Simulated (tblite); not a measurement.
**C2H8Cl2O2Si3: frequency calculation**

System: C2H8Cl2O2Si3.
Method: GFN2-xTB harmonic vibrations, gas phase (tblite 0.8.0).

It belongs to a series of runs on one base structure; here: H on C replaced by CHCl2.

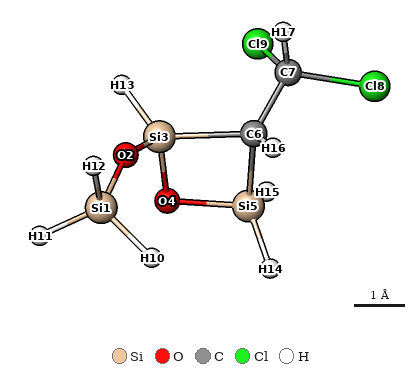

Figure 1. The input geometry (ball-and-stick view, seen at a tilt; atoms are numbered from 1 in the order of the input).

Results in brief

| quantity | value |
| --- | --- |
| outcome | converged |
| total energy | −842.7740 eV |
| zero-point energy | 58.6540 kcal/mol |
| hardware | 1 CPU thread, shared host |
| wall time | 0.96 s |
| peak memory | 0.18 GiB |

The input
```
{"job": {"kind": "ir", "xc": "GFN2-xTB", "basis": "xTB"}, "charge": 0, "multiplicity": 1}
Si     3.206572    -0.410092     0.131603
O      1.695915    -0.573819    -0.461529
Si     0.212162    -0.034352    -0.741352
O      0.075487     1.601488    -0.528812
Si    -1.002589     1.677801     0.736797
C     -0.963680    -0.252439     0.770051
C     -2.238176    -1.003163     0.585249
Cl    -3.332590    -0.769649     1.989806
Cl    -3.092963    -0.456274    -0.870519
H      3.142848     0.214621     1.452468
H      3.960535     0.403769    -0.816837
H      3.658932    -1.797266     0.195265
H     -0.172981    -0.434501    -2.073973
H     -0.356278     2.308599     1.876282
H     -2.232752     2.279466     0.261502
H     -0.461030    -0.658737     1.650011
H     -2.106410    -2.083424     0.483541
```

The first line tells a small driver script what to run in tblite; the rest is the geometry in Å.

Launched with:
```bash
OMP_NUM_THREADS=1 python <driver script> task.json out
```

Output
```
mode    cm-1     km/mol
  1       6.4      0.20
  2      24.7      0.20
  3      33.7      0.03
  4      52.1      1.11
  5      84.0      2.76
  6     104.7      4.12
  7     142.4      6.45
  8     151.7      4.42
  9     236.3      3.87
 10     256.7     16.01
 11     300.1     14.80
 12     387.2      6.60
 13     420.3      2.34
 14     502.7     10.63
 15     540.2     29.89
 16     567.4     57.42
 17     573.3     47.96
 18     592.6     49.56
 19     606.4     51.97
 20     621.8     16.15
 21     623.4     73.82
 22     643.3     26.16
 23     712.3    290.06
 24     730.8     32.26
 25     746.1     21.04
 26     756.7    328.71
 27     759.5    220.85
 28     774.6    269.28
 29     789.1    429.01
 30     812.5    219.48
 31     838.0    302.99
 32    1001.8     43.75
 33    1091.8    154.15
 34    1107.4    636.96
 35    1165.0     65.92
 36    1180.1     95.76
 37    1251.8     34.02
 38    2252.3    286.55
 39    2277.3    330.97
 40    2288.9    116.50
 41    2339.9    351.64
 42    2384.4    214.78
 43    2426.8    246.45
 44    2921.3      3.34
 45    2949.2     16.00
```

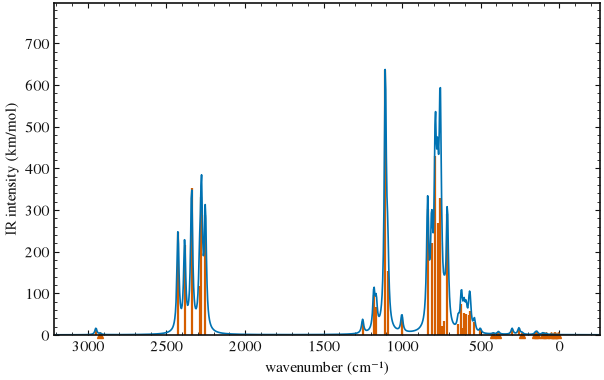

Figure 2. Harmonic infrared spectrum, unscaled: sticks (degenerate modes added up, dark ones marked on the axis) with a Lorentzian envelope of 16 cm⁻¹ full width, scaled to the tallest stick. 45 modes from 6 to 2949 cm⁻¹, none imaginary. The strongest line is at 1107 cm⁻¹ (637 km/mol).

Hardware used: one thread of Arm Neoverse V2. The machine was shared with other jobs.
